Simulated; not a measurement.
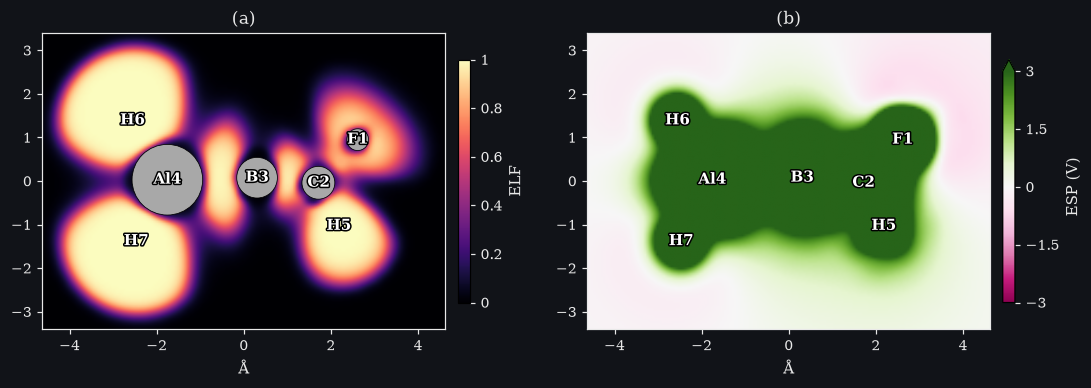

Figure 1: CH3AlBF. (a) ELF; (b) electrostatic potential on the molecular plane. Grey discs cover the atomic cores in the ELF map.

Geometry: PBE0-D4/def2-TZVP.

Computed with RKS PBE0-D4/def2-TZVPP.

The calculation's input:

```
crystal:
  periodic: [false, false, false]
  atoms:
    - {symbol: F, position_ang: [-2.475367, -0.399457, 1.201088]}
    - {symbol: C, position_ang: [-1.633362, -0.485340, 0.164270]}
    - {symbol: B, position_ang: [-0.288282, -0.057526, 0.107895]}
    - {symbol: Al, position_ang: [1.675015, 0.494291, -0.178102]}
    - {symbol: H, position_ang: [-2.090367, -0.947263, -0.713102]}
    - {symbol: H, position_ang: [2.472245, 1.177870, 1.008103]}
    - {symbol: H, position_ang: [2.340120, 0.217426, -1.590152]}
basis:
  gaussian: {orbitals: def2-TZVPP}
hamiltonian: {xc: pbe0, dispersion: d4}
output: {orbitals: {seedname: orbitals}}
```

Launched as:

```sh
dft run in.yaml --threads 2 --pin off --events-out ev --progress --plain --max-ram 4352MiB
```

Read the bonding off the picture.

- Atoms in the plane: F, C, B, Al and H.
- C–F (1.34 Å): the ELF peaks at about 0.85 between the atoms, as expected for a polar covalent bond.
- C–B (1.41 Å): the ELF peaks at about 0.95 between the atoms; a covalent bond.
- Al–B (2.06 Å): the ELF peaks at about 1 between the atoms (a shared electron pair).
- C–H (1.09 Å): the ELF climbs to about 1 towards the hydrogen, as it does in any bond to H: an ordinary covalent bond to hydrogen.
- Al–H (1.58 Å): the ELF climbs to about 1 towards the hydrogen.
- The ELF also peaks beside F1, away from the bonds: lone-pair regions.
- Outside the dense part of the molecule the potential is most negative (−0.6 V) near F1.

The PBE0-D4/def2-TZVPP run behind this (7 atoms in its input) needed 1.9 s of wall time on 2 threads of Arm Neoverse V2. The host was shared, so the time is rough. The program was a development build.
